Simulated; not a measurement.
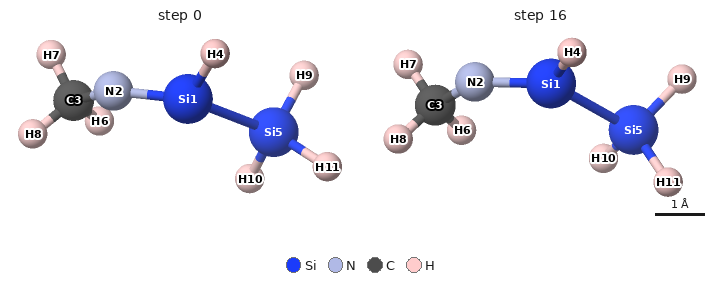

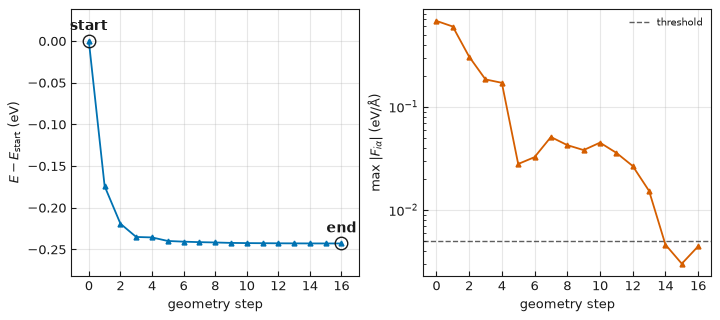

First and last geometry of a relaxation of CH₇NSi₂, with the history of the run. A ball-and-stick model, seen from a free direction.

It is one of the separated products of a reaction.

These are results of an electronic-structure code, RKS PBE0-D4/def2-TZVP, not measurements.

The input:
```yaml
crystal:
  periodic: [false, false, false]
  atoms:
    - {symbol: Si, position_ang: [-0.796323, 0.018166, 0.009941]}
    - {symbol: N, position_ang: [-1.048241, 1.208540, 1.038238]}
    - {symbol: C, position_ang: [-0.903000, 1.471535, 2.428370]}
    - {symbol: H, position_ang: [-1.686293, -0.094303, -1.189864]}
    - {symbol: Si, position_ang: [-0.028931, -2.145362, 0.599596]}
    - {symbol: H, position_ang: [-0.460096, 0.646387, 3.011207]}
    - {symbol: H, position_ang: [-1.868929, 1.700222, 2.901378]}
    - {symbol: H, position_ang: [-0.267240, 2.351212, 2.610159]}
    - {symbol: H, position_ang: [-1.158509, -3.055628, 0.932822]}
    - {symbol: H, position_ang: [0.887175, -2.091316, 1.774678]}
    - {symbol: H, position_ang: [0.741595, -2.794287, -0.509240]}
basis:
  gaussian: {orbitals: def2-TZVP}
hamiltonian: {xc: pbe0, dispersion: d4}
relax: {f_tol: 0.005, max_steps: 200}
```

Command:
```bash
dft run in.yaml --threads 2 --pin off --events-out ev --progress --plain --max-ram 32768MiB --backend cpu
```

### Did the run converge, and what did it change?

It converged. Over 16 geometry steps the energy falls by 0.243 eV. Largest force component: 0.68 eV/Å at the start, 0.0045 eV/Å at the end. H11 moves most after the best rigid fit: 0.50 Å. By element the largest moves are H 0.50 Å, Si 0.36 Å, N 0.19 Å, C 0.10 Å. Among the contacts that change: Si1–Si5 2.370 → 2.348 Å, Si1–H4 1.498 → 1.483 Å, Si5–H11 1.498 → 1.488 Å, Si5–H10 1.491 → 1.485 Å. Bond angles that change, for instance: H4–Si1–Si5 108.8° → 116.8°, Si1–N2–C3 138.8° → 134.4°, H10–Si5–H11 106.4° → 109.6°.

The PBE0-D4/def2-TZVP relaxation behind this (11 atoms in its input) took 79 s (wall time) on 2 threads of AMD EPYC 7R13. The host was shared with other jobs. The program was a development build.
